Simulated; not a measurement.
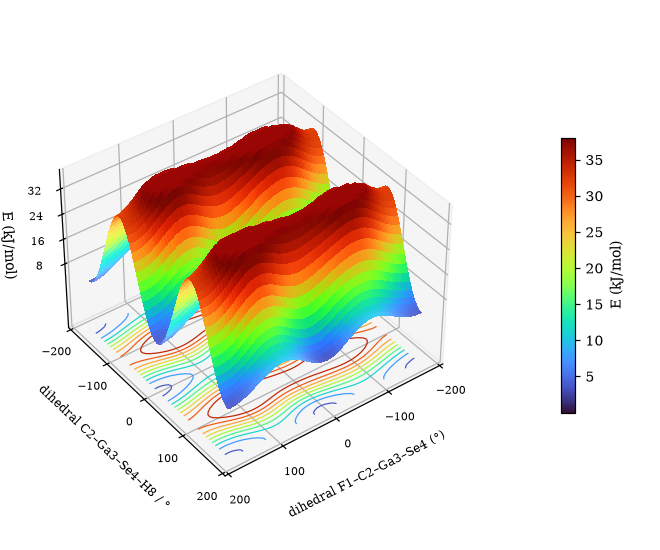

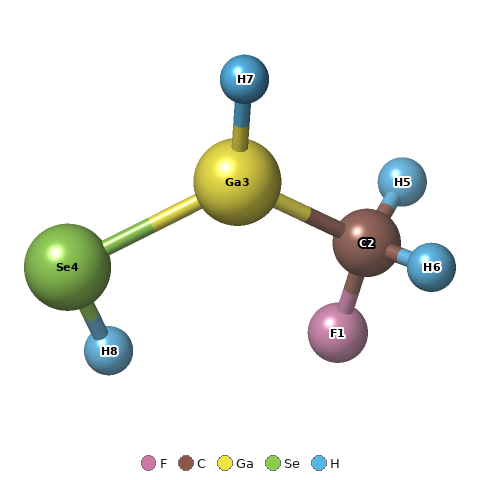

Energy landscape of CH4FGaSe, SMILES F[CH2][GaH][SeH]. Coordinates scanned: (1) dihedral F1–C2–Ga3–Se4; (2) dihedral C2–Ga3–Se4–H8. Nothing is relaxed (all other coordinates rigid). The scan uses an 18 × 18 grid. All energies are given in kJ/mol relative to the relaxed molecule at the same level. Computed with RHF/def2-SVP.

In the figure: a relief with its contours projected below, any walls above the top of the colour scale cut off. Between grid points the surface is interpolated. The second picture is the structure at the lowest point.

### Where are the wells?

The lowest grid point is at dihedral F1–C2–Ga3–Se4 = 0°, dihedral C2–Ga3–Se4–H8 = 0°, 0.0 kJ/mol from the relaxed molecule at the same level. Higher local minima lie near dihedral F1–C2–Ga3–Se4 = 0°, dihedral C2–Ga3–Se4–H8 = −180° (2.9 kJ/mol above the lowest at that grid point); dihedral F1–C2–Ga3–Se4 = −180°, dihedral C2–Ga3–Se4–H8 = 0° (3.1 kJ/mol above the lowest at that grid point); dihedral F1–C2–Ga3–Se4 = −180°, dihedral C2–Ga3–Se4–H8 = −180° (3.1 kJ/mol above the lowest at that grid point). The highest grid point, dihedral F1–C2–Ga3–Se4 = 80°, dihedral C2–Ga3–Se4–H8 = 80°, lies 42.2 kJ/mol above the lowest. On the interpolated surface the easiest way out of the lowest well to the well at dihedral F1–C2–Ga3–Se4 = −180°, dihedral C2–Ga3–Se4–H8 = 0° passes a barrier of about 9.4 kJ/mol. Round the minimum the valley is somewhat tilted: raising dihedral F1–C2–Ga3–Se4 shifts the best value of dihedral C2–Ga3–Se4–H8 downwards (coupling k₁₂/√(k₁₁k₂₂) about 0.2).

Grid values (kJ/mol):

```
dihedral C2–Ga3–Se4–H8 ↓, dihedral F1–C2–Ga3–Se4 →  −160  −120   −80   −40     0    40    80   120   160
                                               160   7.4  11.2  13.2  10.5   6.9   9.3  13.0  10.3   6.5
                                               120  26.8  32.0  33.7  31.6  29.5  30.4  33.8  30.9  25.6
                                                80  33.4  38.9  41.0  37.9  37.4  39.6  42.2  39.9  34.0
                                                40  15.4  19.5  21.4  16.8  15.6  20.0  23.0  21.3  16.6
                                                 0   3.7   7.6   9.2   4.2   0.0   4.2   9.2   7.6   3.7
                                               −40  16.6  21.3  23.0  19.9  15.6  16.7  21.4  19.5  15.4
                                               −80  34.0  39.9  42.2  39.6  37.4  37.8  41.0  38.8  33.4
                                              −120  25.6  30.9  33.8  30.4  29.5  31.6  33.7  32.0  26.8
                                              −160   6.5  10.3  13.0   9.3   6.9  10.5  13.2  11.2   7.4
```

The table holds every second grid line.

Time for the 324 points that were run: 34 min on 1 thread of Arm Neoverse N1 (shared host).
